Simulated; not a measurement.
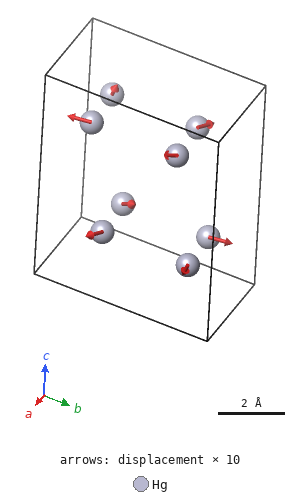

A relaxation of a crystal of Hg (built on the O_12 type). The starting structure is drawn; red arrows show the displacements (the part carried along by the change of the cell is left out), magnified 10 times.

The picture is a ball-and-stick view of the cell of the calculation, seen slightly off an axis.

Case: O type (C2/m, No. 12).

These are results of DFT PBE, scalar-relativistic, plane waves, PAW, not measurements.

Input
```yaml
crystal:
  lattice:
    - [5.3978913862, -3.6849197844, 0.0]
    - [5.3978913862, 3.6849197844, 0.0]
    - [-1.9220271717, 0.0, 5.7974652889]
  atoms:
    - { symbol: Hg, position: [0.8208259313, 0.8208259313, 0.2718503334] }
    - { symbol: Hg, position: [0.1791740687, 0.1791740687, 0.7281496666] }
    - { symbol: Hg, position: [0.3074618438, 0.3074618438, 0.2578529316] }
    - { symbol: Hg, position: [0.6925381562, 0.6925381562, 0.7421470684] }
    - { symbol: Hg, position: [0.8039401212, 0.3234799921, 0.2645604746] }
    - { symbol: Hg, position: [0.6765200079, 0.1960598788, 0.7354395254] }
    - { symbol: Hg, position: [0.1960598788, 0.6765200079, 0.7354395254] }
    - { symbol: Hg, position: [0.3234799921, 0.8039401212, 0.2645604746] }
basis:
  ecutwfc: 420
kpoints:
  mp_grid: { grid: [6, 6, 8] }
hamiltonian:
  xc: pbe
scf:
  occupations: { method: gaussian, width: 0.1 }
output:
  forces: true
  stress: true
  eigenvalues: true
relax:
  adjacent_minimum: "off"
  f_tol: 0.01
  max_steps: 80
  cell: { stress_tol: 0.05 }
```

What happened in the run?

Over 7 accepted moves (10 points after the start) the energy falls by 23.4 meV per cell of the calculation. Largest force component: 0.02 eV/Å at the start, 0.0031 eV/Å at the end. Pressure: 0.26 GPa at the start and 0.00 GPa at the end. The line search rejected the trial steps at points 2, 8 of the run. The SCF was repeated once at an unchanged geometry on a basis and grid sized afresh for the cell, which shifted the energy by 0.7 meV per cell of the calculation at most. The largest moves relative to the cell, 0.091 Å, are those of Hg3 and Hg4. Hg3 goes along [3 3 2]. The drawn cell changes as follows: a = b 6.536 → 6.566 Å (+0.5 %), c 6.108 → 6.495 Å (+6.3 %), α 105.1° → 109.8°, β 105.1° → 109.8°, γ 68.6° → 67.3°; the volume changes by +2.3 %. Near-neighbour distances that change, for instance: Hg5–Hg6 3.088 → 3.135 Å, Hg1–Hg4 3.093 → 3.135 Å. The space group stays C2/m (No. 12). The run took about 18 core-minutes on a shared host.
